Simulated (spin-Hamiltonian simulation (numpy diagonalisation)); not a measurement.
# Repolarisation of muonium (2.53 MHz)

Computed from the exact levels of a muon and an electron spin that couple to one another. The muon's hyperfine coupling is 2.53 MHz, the same in all directions. In the right-hand plot larger points have a larger amplitude, and those under 0.02 are left out.

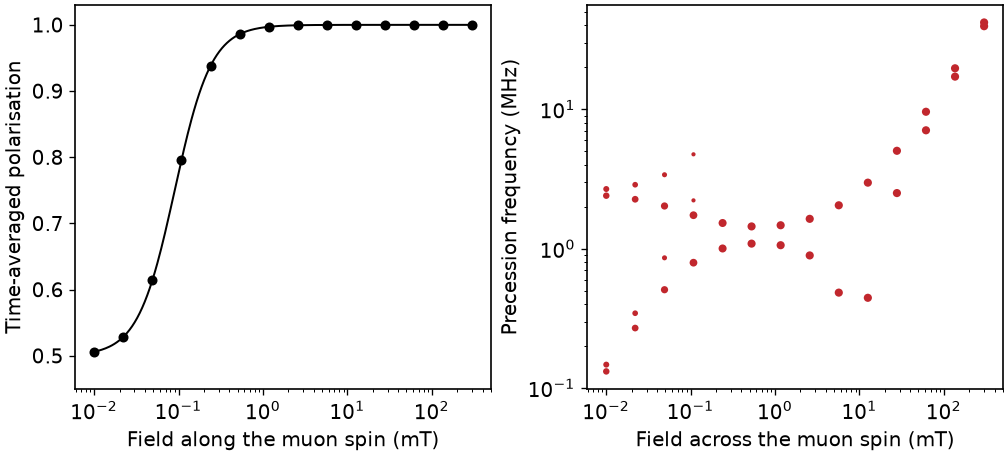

At low field half of the polarisation is lost to oscillations between muon and electron. A field along the spin restores it: P = 1/2 + x²/(2(1 + x²)) with x = B/B₀ (the line). B₀ is the hyperfine coupling over the summed gyromagnetic ratios, 0.0898 mT here, and there P is 0.75. At 300 mT across the spin two frequencies remain, 39.397 and 41.927 MHz; their difference is the hyperfine coupling.
